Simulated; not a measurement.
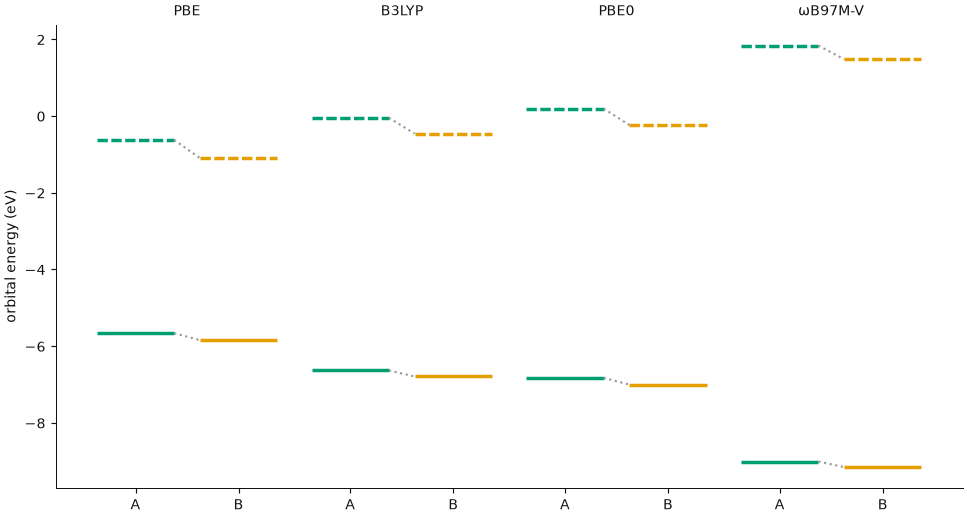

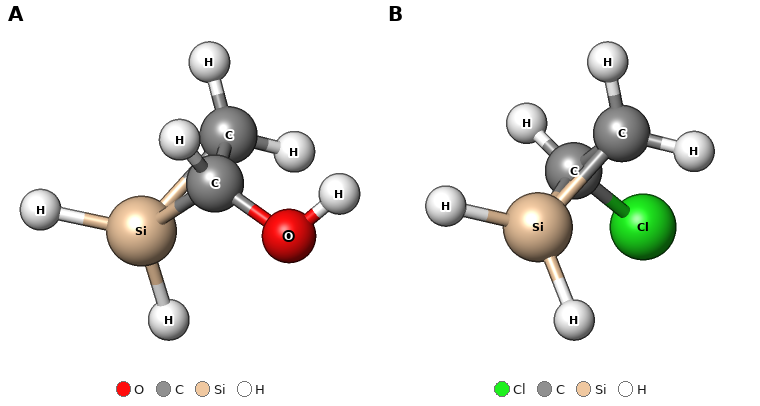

One change: A, C₂H₆OSi (SMILES O[C@H]1C[SiH2]1), becomes B, C₂H₅ClSi (SMILES Cl[C@@H]1C[SiH2]1). OH on C is replaced by Cl. HOMO (solid) and LUMO (dashed) computed in def2-TZVPP at PBE0-D4/def2-TZVP geometries, both minima by their frequencies, gas phase. Empty levels above zero depend strongly on the basis.

Q: What does the change do to HOMO and LUMO?

A: PBE: the HOMO falls by 0.18 eV, the LUMO falls by 0.47 eV, and the separation goes from 5.04 to 4.75 eV. B3LYP: the HOMO falls by 0.16 eV, the LUMO falls by 0.41 eV, and the separation goes from 6.59 to 6.33 eV. PBE0: the HOMO falls by 0.18 eV, the LUMO falls by 0.43 eV, and the separation goes from 7.02 to 6.77 eV. ωB97M-V: the HOMO falls by 0.14 eV, the LUMO falls by 0.36 eV, and the separation goes from 10.85 to 10.63 eV.

Q: Do the functionals agree on the effect?

A: They agree on the direction for both levels; the HOMO shift lies between −0.18 and −0.14 eV and the LUMO shift between −0.47 and −0.36 eV, while the separations themselves differ by up to 5.9 eV between functionals.
